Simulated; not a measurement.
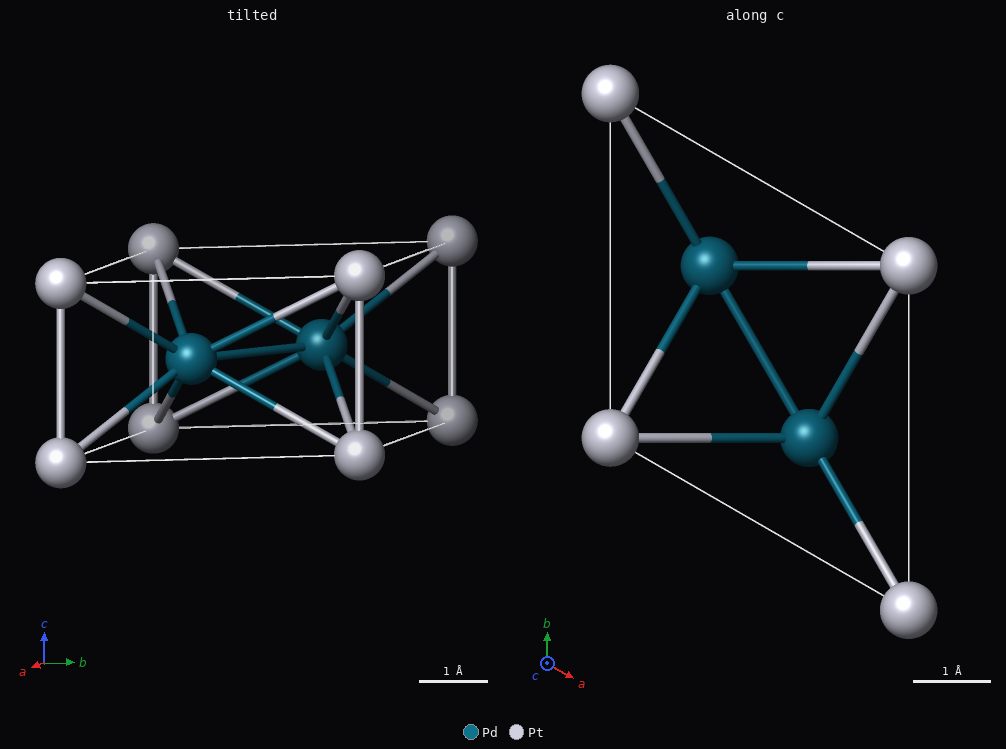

The image is a ball-and-stick drawing of a crystal, viewed slightly off an axis and along the c axis. The edges of the conventional unit cell are marked. Cell: a = 4.51 Å, b = 4.51 Å, c = 2.67 Å, α = 90.00°, β = 90.00°, γ = 120.00°.

Provenance: a random cell made by a generator, so it need not be a real form of the compound. Earlier steps of the study may have refined or changed the cell and positions. The program was used for an electronic-structure calculation on it.

Notes on the structure:

Answer. The stoichiometry is Pd2Pt. The lattice is primitive hexagonal and the space group P6/mmm (No. 191). Its structure type: AlB₂ type. With Z = 1, the cell contains 2 Pd, 1 Pt. The coordination shell of Pd holds six Pt and five Pd (about 2.9 Å to Pt, 2.6 to 2.7 Å to Pd). About every Pt there are twelve Pd and two Pt (about 2.9 Å to Pd, 2.7 Å to Pt). The bonds build a three-dimensional framework.

Setup: DFT PBE, scalar-relativistic, plane waves, PAW; E_cut = 420 eV, k-points on a 12×12×18 grid, Gaussian smearing of 0.1 eV, no spin polarisation.

Is the electronic structure metallic or gapped?

Answer. A metal: bands cross the Fermi level.

What net charge does each kind of atom have (Bader)?

Answer. Pd +0.08 e; Pt -0.16 e.

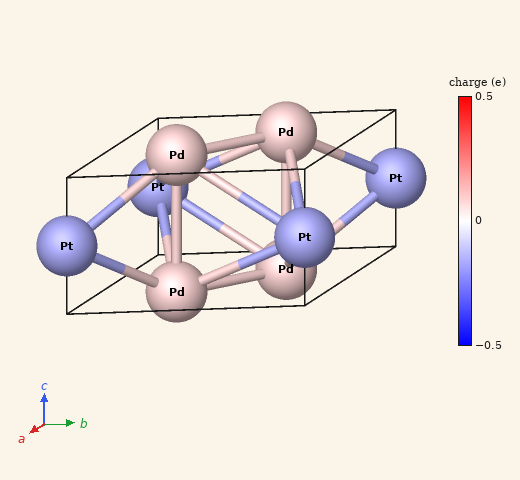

The atoms coloured by those charges. The run's cell of 3 atoms is drawn, so axes and origin can differ from the first picture.

Does this geometry sit at a stationary point of the energy?

Answer. Yes. All forces vanish to within 0.01 eV/Å. The pressure is 0.0 GPa, close to zero.

The PBE single point behind this (3 atoms in its input) took 29 s on one thread of Intel Xeon 6975P-C (Granite Rapids), with a peak memory of 0.6 GiB. Command: `dft run input.yaml --threads 1 --pin off --max-ram 2560MiB --backend cpu --events-out ev --progress --plain --runs-dir out`. The host was shared, so the time is rough. The program was a development build.
